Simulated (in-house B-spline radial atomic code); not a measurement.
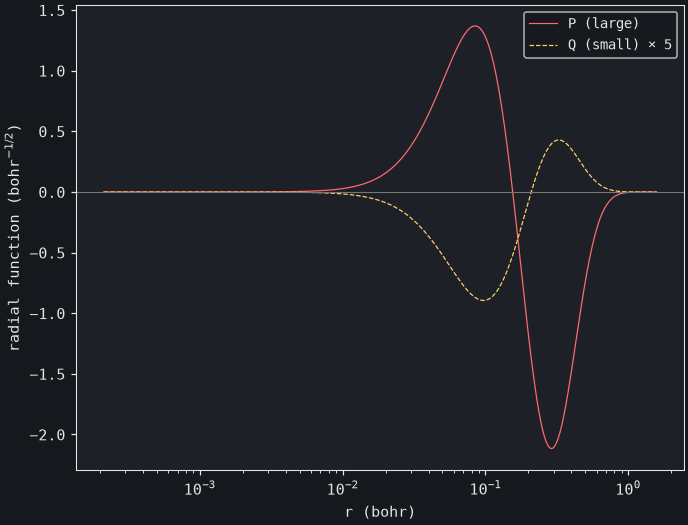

Pu⁵⁷⁺ (Z = 94, 37 electrons) in the configuration [Ar] 3d10 4s2 4p5 4d1 5g1 (4p1/2: 2, 4p3/2: 3, 4d5/2: 1, 5g7/2: 1). Computed with an in-house B-spline radial code: Dirac-Hartree-Fock, average of configuration, Fermi nucleus, basis-set limit.

The plot shows the large and small radial components of the 4d5/2 spinor.

**Read the plot.**

The spinor has κ = −3: the large component has l = 2 and 1 radial node (r = 0.155 bohr), the small one has l = 3. The small component carries 0.42 % of the norm; ⟨r⟩ = 0.296 bohr and the eigenvalue is −3473 eV.

The calculation behind this needed 0.39 s of wall time on one thread (processor not recorded).
